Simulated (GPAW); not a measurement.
## SiAsH₄: property calculation

SiAsH₄, multiplicity 2, SMILES [SiH3][AsH], computed with RPBE/real-space grid, UKS, scalar-relativistic datasets (GPAW 26.7.0).

The geometry comes from this level: GFN2-xTB.

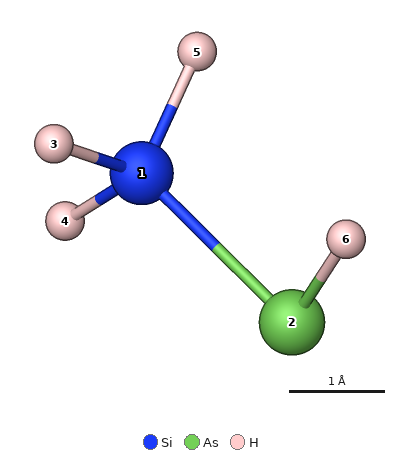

The structure as given in the input (ball-and-stick view, seen at a tilt; atoms are numbered from 1 in the order of the input). Bond lengths as drawn: As–H 1.51 Å, As–Si 2.30 Å and H–Si 1.47 Å.

The input (calc.py):
```python
from ase.io.zmatrix import parse_zmatrix
from gpaw import GPAW

# Geometry
system = parse_zmatrix("""
Si
As 1 2.299008
H 1 1.469692 2 113.15866
H 1 1.466465 3 107.24622 2 120.60425
H 1 1.469299 4 107.33519 3 -113.96601
H 2 1.511146 1 92.34679 4 179.34978
""")
system.set_cell([13.0, 13.0, 13.0])
system.center()
system.set_initial_magnetic_moments([1 / len(system)] * len(system))

# DFT calculator
calc = GPAW(mode="fd",
            symmetry="off",
            h=0.2,
            maxiter=100,
            occupations={"name": "fermi-dirac", "width": 0.0, "fixmagmom": True},
            xc="RPBE",
            txt="ash4si.txt")
system.calc = calc

energy = system.get_potential_energy()
print(f"Energy: {energy:.5f} eV")
forces = system.get_forces()
print("Forces (eV/Ang)")
for symbol, f in zip(system.symbols, forces):
    print(f'{symbol:2} {f[0]:9.4f} {f[1]:9.4f} {f[2]:9.4f}')
print("Moments:", system.get_magnetic_moments().round(3))
```

Machine: 1 thread of Arm Neoverse N1, 24 GiB of memory available, shared host.

Run as:
```bash
python calc.py
```

Output:
```
Energy: -21.60889 eV
Forces (eV/Ang)
Si   -0.5878    0.0332   -0.0423
As    1.0595   -0.3369    0.6158
H    -0.1630    0.5998    0.0104
H    -0.1200   -0.2999    0.5390
H    -0.1648   -0.3247   -0.5054
H    -0.0128    0.3230   -0.5940
Moments: [-0.005  0.334  0.01  -0.     0.01  -0.007]
```

Key numbers:

| quantity | value |
| --- | --- |
| outcome | converged |
| energy relative to the program's reference atoms | −21.6089 eV |
| largest force | 1.271 eV/Å |
| dipole moment | 0.22 D |
| wall time | 49 s |
| peak memory | 0.88 GiB |
